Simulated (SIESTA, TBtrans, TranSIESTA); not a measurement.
# 1,2-ethanediamine between two Cu chains: electron transport, part 6 of 6

How does 1,2-ethanediamine between two Cu chains carry current as the voltage rises? The current runs along the third cell vector; the first and last atoms are layers of the leads.

SIESTA 5.4.2, TranSIESTA 5.4.2 and TBtrans 5.4.2; LDA, numerical atomic orbitals (DZP), PseudoDojo norm-conserving files converted to PSML; Green functions with half-infinite leads (the session's first sound run).

So far, transmission at the Fermi level: step 4 (T(E) at 0 V) 0.0169; step 10 (bias 0.75 V) 0.0124; step 11 (bias 1 V) 0.0116; step 12 (bias 1.25 V) 0.0110; step 14 (bias 1.5 V) 0.0104.

### 18. Self-consistent junction, 0 V, case PBE0 asked for

This step: PBE0 asked for; the program keeps three quarters of PBE exchange and adds no exact exchange, numerical atomic orbitals (DZP), PseudoDojo norm-conserving files converted to PSML; open system by non-equilibrium Green functions (TranSIESTA 5.4.2).

System of this step: 1,2-ethanediamine between two Cu chains. The cell holds 24 atoms: 12 Cu, 2 N, 8 H and 2 C. Cell: a = 9.048 Å, b = 9.000 Å, c = 32.554 Å, α = 90.0°, β = 90.0°, γ = 90.0°. Regions: left electrode layer, 4 atoms (4 Cu); scattering region, 16 atoms (4 Cu, 2 N, 8 H and 2 C); right electrode layer, 4 atoms (4 Cu). Vacuum lies along a and b. The structure's axis is c.

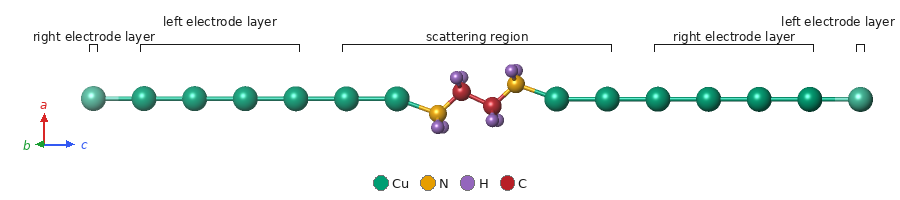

The cell of this step (copper teal, nitrogen orange, hydrogen purple, carbon red). Some periodic images of atoms are drawn too.

Changed here: PBE0 asked for. The pseudopotentials stay those of the first functional, a mismatch that the program tolerates. The electrode was run again at this level first.

DEV.fdf reads:

```
SystemLabel DEV
NumberOfAtoms 24
NumberOfSpecies 4
%block ChemicalSpeciesLabel
  1 29 Cu
  2 7 N
  3 1 H
  4 6 C
%endblock ChemicalSpeciesLabel
LatticeConstant 1.0 Ang
%block LatticeVectors
  9.047603 0.000000 0.000000
  0.000000 9.000000 0.000000
  0.000000 0.000000 32.553994
%endblock LatticeVectors
AtomicCoordinatesFormat Ang
%block AtomicCoordinatesAndAtomicSpecies
  4.523802 4.500000 1.150000 1
  4.523802 4.500000 3.450000 1
  4.523802 4.500000 5.750000 1
  4.523802 4.500000 8.050000 1
  4.523802 4.500000 10.350000 1
  4.523802 4.500000 12.650000 1
  3.857497 4.500000 14.503898 2
  3.250004 5.313600 14.599760 3
  3.250012 3.686393 14.599765 3
  5.488308 5.381605 15.463606 3
  5.488312 3.618414 15.463616 3
  4.847592 4.500009 15.578552 4
  4.200017 4.500018 16.975442 4
  3.559313 5.381623 17.090381 3
  3.559286 3.618433 17.090383 3
  5.797594 3.686398 17.954230 3
  5.797603 5.313607 17.954242 3
  5.190110 4.500005 18.050097 2
  4.523802 4.500000 19.903994 1
  4.523802 4.500000 22.203994 1
  4.523802 4.500000 24.503994 1
  4.523802 4.500000 26.803994 1
  4.523802 4.500000 29.103994 1
  4.523802 4.500000 31.403994 1
%endblock AtomicCoordinatesAndAtomicSpecies
XC.Functional GGA
XC.Authors PBE0
PAO.BasisSize DZP
PAO.EnergyShift 0.01 Ry
PAO.SplitNorm 0.15
Mesh.Cutoff 300 Ry
ElectronicTemperature 300 K
Spin non-polarized
MaxSCFIterations 60
SCF.MustConverge true
SCF.DM.Tolerance 0.002
SCF.H.Tolerance 0.03 eV
TS.SCF.DM.Tolerance 0.0001
TS.SCF.H.Tolerance 2.205e-04 Ry
SCF.Mixer.Method Pulay
SCF.Mixer.Weight 0.1
SCF.Mixer.History 10
WriteMullikenPop 1
%block kgrid.MonkhorstPack
  1 0 0 0.0
  0 1 0 0.0
  0 0 5 0.0
%endblock kgrid.MonkhorstPack
%block TS.Elecs
  Left
  Right
%endblock TS.Elecs
%block TS.Elec.Left
  HS ELEC.TSHS
  chemical-potential Left
  semi-inf-direction -A3
  electrode-position 1
  bulk true
  Eta 0.0001 eV
  Out-of-core true
  tbt.Out-of-core false
%endblock TS.Elec.Left
%block TS.Elec.Right
  HS ELEC.TSHS
  chemical-potential Right
  semi-inf-direction +A3
  electrode-position end -1
  bulk true
  Eta 0.0001 eV
  Out-of-core true
  tbt.Out-of-core false
%endblock TS.Elec.Right
%block TS.ChemPots
  Left
  Right
%endblock TS.ChemPots
%block TS.ChemPot.Left
  mu V/2
  contour.eq
    begin
      C-Left
      T-Left
    end
%endblock TS.ChemPot.Left
%block TS.Contour.C-Left
  part circle
  from -130.0 eV + V/2 to -10 kT + V/2
  points 40
  method g-legendre
%endblock TS.Contour.C-Left
%block TS.Contour.T-Left
  part tail
  from prev to inf
  points 10
  method g-fermi
%endblock TS.Contour.T-Left
%block TS.ChemPot.Right
  mu -V/2
  contour.eq
    begin
      C-Right
      T-Right
    end
%endblock TS.ChemPot.Right
%block TS.Contour.C-Right
  part circle
  from -130.0 eV - V/2 to -10 kT - V/2
  points 40
  method g-legendre
%endblock TS.Contour.C-Right
%block TS.Contour.T-Right
  part tail
  from prev to inf
  points 10
  method g-fermi
%endblock TS.Contour.T-Right
TS.Elecs.Neglect.Principal true
TS.Contours.Eq.Pole 2.5 eV
%block TS.Contours.nEq
  neq
%endblock TS.Contours.nEq
%block TS.Contour.nEq.neq
  part line
  from -|V|/2 - 5 kT to |V|/2 + 5 kT
  delta 0.02 eV
  method mid-rule
%endblock TS.Contour.nEq.neq
SaveElectrostaticPotential true
DM.UseSaveDM true
SolutionMethod transiesta
TS.Voltage 0 eV
TS.SCF.dQ.Converge false
TS.Contours.nEq.Eta 0.005 eV
```

Run with:

```console
$ OMP_NUM_THREADS=1 mpirun -n 4 siesta DEV.fdf > main.v0.scf0.out
```

The log of the run:

```text
[set-up: chosen lines alone; mixer, timer, moment and ruler lines and repeats of a warning are left out throughout]
                           *  WELCOME TO SIESTA  *
reinit: Reading from file DEV.fdf
reinit: System Label: DEV
Semicore shell(s) with  8 electrons included in the valence for Cu
# WARNING: This information might be incomplete!
siesta: System type = chain
initatomlists: Number of atoms, orbitals, and projectors:     24   320   288
redata: Spin configuration                          = none
redata: Mesh Cutoff                                 =   300.0000 Ry
redata: Max. number of SCF Iter                     =       60
Total number of electrons:   254.000000
siesta: k-grid: Number of k-points = 3
ts: Voltage                                         =    0.0000 Volts
ts: Electronic temperature                          =  300.000000 K
ts: Solution method                                 =    BTD
ts:           >> Electrodes <<
ts: >> Left
ts:   Semi-infinite direction for electrode         = negative wrt. E3
ts:   Chemical shift                                =    0.000000 eV
ts:   Electronic temperature                        =  300.000000 K
ts:   Bulk H, S in electrode region                 =    T
ts: >> Right
ts:   Semi-infinite direction for electrode         = positive wrt. E3
ts:   Chemical shift                                =    0.000000 eV
ts:   Electronic temperature                        =  300.000000 K
ts:   Bulk H, S in electrode region                 =    T
ts:            >> Residual contour <<
ts:    Number of poles                              =   16
ts:          >> Equilibrium contour <<
 Left principal cell is perfect!
 Right principal cell is perfect!
Attempting to read DM, EDM from TSDE file... Failed...
Attempting to read DM from file... Failed...
transiesta: Initialization run using siesta
InitMesh: MESH = 96 x 96 x 360 = 3317760
InitMesh: Mesh cutoff (required, used) =   300.000   311.155 Ry
[...]
iscf     Eharris(eV)        E_KS(eV)     FreeEng(eV)     dDmax    Ef(eV) dHmax(eV)
   scf:    1   -38726.891092   -53772.438148   -53772.649846 12.831891  9.148769317.815027
   scf:    2   -18243.340305   -49514.501482   -49514.502587 11.710633 10.087421641.692589
   scf:    3   -64176.072183   -59717.776142   -59717.781262  9.739694  0.919630236.123977
   scf:    4   -58697.064701   -59736.815265   -59736.908341  2.199214  0.253179243.641288
   scf:    5   -59070.141482   -60612.767575   -60612.889025  2.122977 -1.409497 90.555869
   scf:    6   -56773.015283   -59003.308776   -59003.343343  1.592585 -1.188006177.082013
   scf:    7   -59117.052014   -59060.425189   -59060.468530  0.037755 -1.237368174.603987
   scf:    8   -61295.589604   -61030.944043   -61031.017535  2.365619 -2.464857 30.399161
   scf:    9   -60992.101767   -61015.557029   -61015.637374  0.170000 -2.543176 36.105557
   scf:   10   -61026.541236   -61021.925902   -61022.007027  0.113284 -2.503704 32.355269
   scf:   11   -61024.463871   -61024.021090   -61024.112279  0.060547 -2.505696 30.656858
   scf:   12   -61045.416859   -61044.053168   -61044.289973  0.273293 -2.602782 14.332559
[... 51 further cycles ...]
ts-scf:    5   -72441.910691   -72441.959422   -72441.959422  0.006715 -2.480563  3.934426
ts-q:         D        E1        C1        E2        C2         dQ
ts-q:   101.648    75.653     0.411    75.654     0.410  0.197E+00
ts-scf:    6   -72441.729983   -72441.910040   -72441.910040  0.012586 -2.480563  2.351423
ts-q:   101.550    75.653     0.409    75.654     0.408  0.965E-01
ts-scf:    7   -72441.704947   -72441.866254   -72441.866254  0.015921 -2.480563  0.969913
ts-q:   101.507    75.653     0.408    75.654     0.407  0.519E-01
ts-scf:    8   -72441.734327   -72441.822554   -72441.822554  0.009579 -2.480563  0.513245
ts-q:   101.433    75.653     0.407    75.654     0.406 -0.253E-01
ts-scf:    9   -72441.501509   -72441.711379   -72441.711379  0.015802 -2.480563  0.642064
ts-q:   101.446    75.653     0.407    75.654     0.406 -0.113E-01
ts-scf:   10   -72441.805469   -72441.752398   -72441.752398  0.003101 -2.480563  0.438553
ts-q:   101.484    75.653     0.407    75.654     0.406  0.262E-01
ts-scf:   11   -72441.924062   -72441.825482   -72441.825482  0.007348 -2.480563  0.063050
ts-q:   101.492    75.653     0.407    75.654     0.406  0.347E-01
ts-scf:   12   -72441.864978   -72441.841824   -72441.841824  0.001580 -2.480563  0.182632
ts-q:   101.484    75.653     0.407    75.654     0.406  0.266E-01
ts-scf:   13   -72441.808508   -72441.828754   -72441.828754  0.001694 -2.480563  0.072501
ts-q:   101.479    75.653     0.407    75.654     0.406  0.217E-01
ts-scf:   14   -72441.811006   -72441.822049   -72441.822049  0.001161 -2.480563  0.004968
ts-q:   101.480    75.653     0.407    75.654     0.406  0.222E-01
ts-scf:   15   -72441.824200   -72441.822889   -72441.822889  0.000209 -2.480563  0.007896
ts-q:   101.480    75.653     0.407    75.654     0.406  0.219E-01
ts-scf:   16   -72441.821100   -72441.822145   -72441.822145  0.000064 -2.480563  0.002855
SCF Convergence by DM+H criterion
max |DM_out - DM_in|         :     0.0000636038
max |H_out - H_in|      (eV) :     0.0028551047
     Q(TS) - Q(dev)          :     0.0218759178
SCF cycle converged after 16 iterations
[...]
siesta: E_KS(eV) =           -61053.8256
[...]
Max    2.608928    constrained
[...]
Max    2.608928    constrained
[...]
transiesta: Charge distribution, target =    254.00000
Total charge                  [Q]  :    254.02188
Device                        [D]  :    101.47955
Left                          [E1] :    75.65264
Left                 / device [C1] :     0.40715
Right                         [E2] :    75.65435
Right                / device [C2] :     0.40622
Other                         [O]  :      0.42198
Excess charge                [dQ]  :  2.18759E-02
[...]
siesta: Final energy (eV):
siesta:  Band Struct. =   -8417.916500
siesta:       Kinetic =   28525.990085
siesta:       Hartree =   52770.208056
siesta:         Edftu =       0.000000
siesta:       Eso     =       0.000000
siesta:    Ext. field =       0.000000
siesta:         Exch. =   -5604.794702
siesta:         Corr. =    -395.535072
siesta:     Bulk bias =       0.000000
siesta:   Exch.-corr. =   -6000.329773
siesta:  Ion-electron = -136278.808573
siesta:       Ion-ion =     -70.885359
siesta:       Ekinion =       0.000000
siesta: D3 dispersion =       0.000000
siesta:         Total =  -61053.825564
ts:         E-dN  =       0.000000
ts:     Band Stru =   -3042.058524
ts:       Kinetic =    9988.899350
ts:      Ion-elec = -129129.714418
ts:         Total =  -72441.822145
siesta:         Fermi =      -2.480563
siesta: Atomic forces (eV/Ang):
siesta:      1    0.018190   -0.000000   -0.009079
siesta:      2   -0.057558    0.000000    0.033102
siesta:      3    0.010213   -0.000000    0.111137
siesta:      4    0.131223   -0.000000    0.208097
siesta:      5   -0.118324    0.000000   -0.442798
siesta:      6    0.174605   -0.000001   -0.905808
siesta:      7    1.284081   -0.000043   -2.257514
siesta:      8   -1.937568    2.608911    0.047127
siesta:      9   -1.937500   -2.608882    0.047142
siesta:     10    1.673251    2.137297   -0.370913
siesta:     11    1.673244   -2.137286   -0.370876
siesta:     12   -0.155862   -0.000008    0.988493
siesta:     13    0.155894   -0.000002   -0.988492
siesta:     14   -1.673246    2.137343    0.370891
siesta:     15   -1.673301   -2.137306    0.370890
siesta:     16    1.937539   -2.608928   -0.047130
siesta:     17    1.937576    2.608906   -0.047088
siesta:     18   -1.284111    0.000007    2.257599
siesta:     19   -0.174619   -0.000001    0.905616
siesta:     20    0.118354    0.000001    0.437591
siesta:     21   -0.131213   -0.000001   -0.205126
siesta:     22   -0.010257   -0.000000   -0.111916
siesta:     23    0.057599    0.000001   -0.032443
siesta:     24   -0.018207   -0.000000    0.011521
siesta: ----------------------------------------
siesta:    Tot    0.000004    0.000008    0.000021
[...]
WARNING: BASIS_ENTHALPY and BASIS_HARRIS_ENTHALPY files are deprecated. They will be removed in future releases.
[...]
Mulliken Atomic Populations:
Atom #   charge [q] valence [e]  Species
     1    -0.005300   19.005300  Cu
     2    -0.012745   19.012745  Cu
     3    -0.003876   19.003876  Cu
     4    -0.045276   19.045276  Cu
     5    -0.100206   19.100206  Cu
     6    -0.051001   19.051001  Cu
     7     0.365390    4.634610  N
     8    -0.099049    1.099049  H
     9    -0.099048    1.099048  H
    10    -0.158182    1.158182  H
    11    -0.158183    1.158183  H
    12     0.356945    3.643055  C
    13     0.356945    3.643055  C
    14    -0.158180    1.158180  H
    15    -0.158181    1.158181  H
    16    -0.099046    1.099046  H
    17    -0.099046    1.099046  H
    18     0.365394    4.634606  N
    19    -0.050976   19.050976  Cu
    20    -0.099808   19.099808  Cu
    21    -0.045304   19.045304  Cu
    22    -0.004425   19.004425  Cu
    23    -0.013211   19.013211  Cu
    24    -0.005506   19.005506  Cu
--------------------
 Total    -0.021876
[...]
dhscf: Vacuum level (max, mean) =    0.172917   -0.516873 eV
[...]
Job completed
Job completed
```

Wall time 2.1 min (4 MPI ranks of Intel Xeon Platinum 8375C at 2.90GHz (Ice Lake), shared host); peak memory 1.2 GiB.

The run finished; it serves as a test, and its numbers are not taken as the result.

The two runs compared:

```
                            quantity  this run  sound run  difference
excess charge of the open region (e)    0.0219     0.0315    -0.00960
```

The two runs differ clearly in the excess charge of the open region: 0.0219 e against 0.0315 e.

### 19. T(E) at 0 V, case PBE0 asked for

This step: PBE0 asked for; the program keeps three quarters of PBE exchange and adds no exact exchange, numerical atomic orbitals (DZP), PseudoDojo norm-conserving files converted to PSML; open system by non-equilibrium Green functions (TBtrans 5.4.2).

TBT.fdf reads:

```
TS.Voltage 0 eV
%block TBT.k
  1 0 0 0.0
  0 1 0 0.0
  0 0 1 0.0
%endblock TBT.k
%block TBT.Contour.line
  from -2.0125 eV to 2.0125 eV
  delta 0.025 eV
  method mid-rule
%endblock TBT.Contour.line
TBT.T.Bulk true
TBT.DOS.Gf true
TBT.T.Eig 3
TBT.Elecs.Eta 0.0001 eV
TBT.DOS.A true
TBT.Current.Orb true
%include DEV.fdf
```

Run with:

```console
$ OMP_NUM_THREADS=1 mpirun -n 4 tbtrans TBT.fdf > main.v0.tbt0.out
```

The log of the run:

```text
[set-up: chosen lines alone; mixer, timer, moment and ruler lines and repeats of a warning are left out throughout]
                           *  WELCOME TO TBtrans  *
reinit: Reading from file TBT.fdf
reinit: System Label: DEV
tbt: Number of transport k-points = 1
tbt: Electronic temperature (reference)             =  300.0000 K
tbt: No applied bias
tbt:           >> Electrodes <<
tbt: >> Left
tbt:   Chemical shift                               =    0.000000 eV
tbt:   Electronic temperature                       =  300.000000 K
tbt:   Electrode self-energy imaginary Eta          =  0.1000E-03 eV
tbt: >> Right
tbt:   Chemical shift                               =    0.000000 eV
tbt:   Electronic temperature                       =  300.000000 K
tbt:   Electrode self-energy imaginary Eta          =  0.1000E-03 eV
ts:              >> TBtrans contour <<
 Left principal cell is perfect!
 Right principal cell is perfect!
Region (16): [A]-device
  [ 5 -- 20 ]
  [ 1 -- 4 ]
  [ 5 -- 6 ]
  [ 21 -- 24 ]
  [ 19 -- 20 ]
Region (4): [TRI] device region
tbt: [memory] sum of electrode and sparse: 1.537 MB
tbt: Estimated file size of DEV.TBT.nc: 11.586 MB
[...]
Currents (ensure entire Fermi function window):
Left -> Right, V [V] / I [A]:  0.00000     V /  0.00000     A
Left -> Right, V [V] / P [W]:  0.00000     V /  0.00000     W
```

Wall time 3.6 s (4 MPI ranks); peak memory 0.24 GiB.

The run finished; it serves as a test, and its numbers are not taken as the result.

Side by side:

```
                       quantity  this run  sound run  difference
transmission at the Fermi level  0.066280   0.016904      0.0494
      open channels of the lead    2.9955    0.99956        2.00
               conductance (G₀)  0.056974   0.018141      0.0388
             thermopower (μV/K)    28.255     19.511        8.74
```

One result that differs is the transmission at the Fermi level, 0.0663 against 0.0169.

### 20. What came out

- conductance, first run: 0.0181 G₀
- current at 1.5 V, first run: 1.39 μA

In words: The junction conducts 0.0181 G0 at zero bias and carries 1.39 μA at 1.5 V. The junction passes 1.0 % of what the lead's channels allow (their thermal mean is 1.80), which is tunnelling. A band edge or a sharp feature lies within a few thermal energies of the Fermi level, so the conductance differs from T(E_F), and it and the thermopower move with small shifts of the levels. At 1.5 V the self-consistent current is 0.78 times what the zero-bias transmission gives. The geometry stands as built, unrelaxed; at zero bias the first case bears forces up to 1.3 eV/Å on atoms away from the electrode layers. Semilocal functionals misplace molecular levels, as a rule towards the Fermi level. A band edge of the lead lies within 0.04 eV of the Fermi level in the case first run, so small shifts move those values. The leads are evenly spaced chains of single atoms, an idealisation: real ones can dimerise or buckle, and some carry moments. Of the session's 21 records, 4 are not shown: repeated electrode runs and relaxations, cycles of the same form as earlier ones, some side tests of settings, or summaries that rest on unsound runs.

[Logs are printed without paths, hosts, clocks, repeated set-up lines and the standing remarks that a program may print on its own settings, such as how far it seeks lower states.]

[Hosts, paths, dates, database ids (printed as entryN), source tags and the programs' standing remarks are cut or masked in the printed files.]

[The hand estimate by Mott's formula is printed only where it lies within 25 % of the full integral.]
